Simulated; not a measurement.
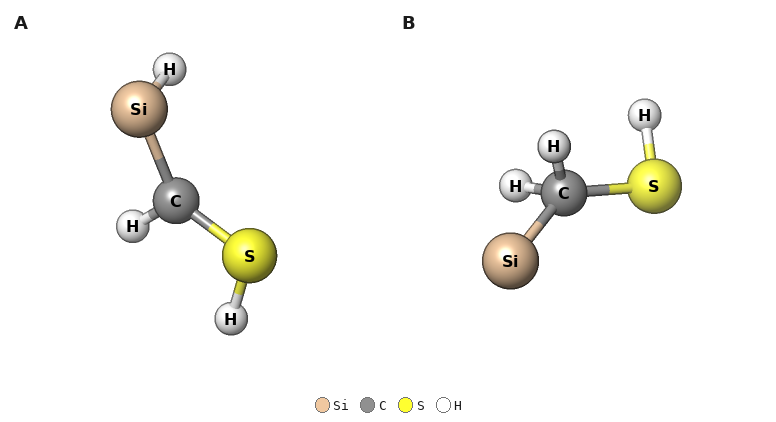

2 stationary structures of one formula. Charge +1, singlet. Geometries: PBE-D4/def2-SVP. Electronic energies: PBE-D4/def2-SVP, without zero-point energy. No frequency run is at hand to confirm each as a minimum.

> Which structure is the most stable?

B is lowest (Cs); A lies 5.6 kcal/mol above it (C1).

Timing: of two timed runs behind this (inputs of 6 atoms), the shorter took 9 s of wall time and the longer 11 s, on 2 threads of Intel Xeon Platinum 8559C. The hosts were shared with other jobs. The program was a development build.
